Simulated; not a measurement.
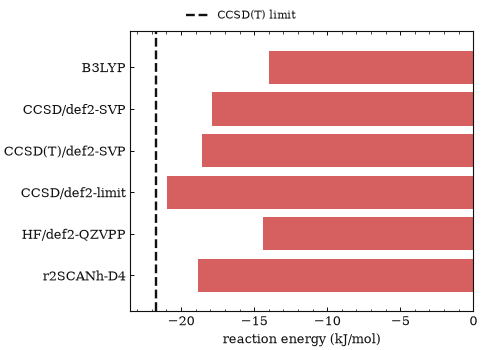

Electronic reaction energy of GeH₄S ([SH][GeH3]) + SiH₄Se ([SiH3][SeH]) → GeSiH₆Se ([SiH3][Se][GeH3]) + H₂S (S) (SMILES in brackets) at several levels (functionals in def2-TZVPP unless a basis is named), isolated molecules at PBE0-D4 triple-zeta geometries, minima by their frequencies, no zero-point or thermal terms. The line is frozen-core CCSD(T) at the basis limit (MP2 extrapolated from triple and quadruple zeta, plus CCSD(T) less MP2 in a smaller set). No dispersion term is added to B3LYP. The distance of CCSD/def2-SVP and CCSD(T)/def2-SVP to the limit includes basis error.

Which level comes closest to the line (CCSD(T) limit), and which misses most?

Closest CCSD/def2-limit (−21.0 kJ/mol), against −21.7 kJ/mol; farthest B3LYP (−14.0 kJ/mol).

Give the values.

```tsv
level	kJ/mol	less CCSD(T) limit
B3LYP	−14.0	7.7
CCSD/def2-SVP	−17.9	3.8
CCSD(T)/def2-SVP	−18.5	3.2
CCSD/def2-limit	−21.0	0.8
HF/def2-QZVPP	−14.4	7.3
r2SCANh-D4	−18.8	2.9
CCSD(T) limit	−21.7	0.0
```

Note: no scalar relativity up to krypton; outer-core shells are correlated without core-valence functions, which makes the correlated values less sure.
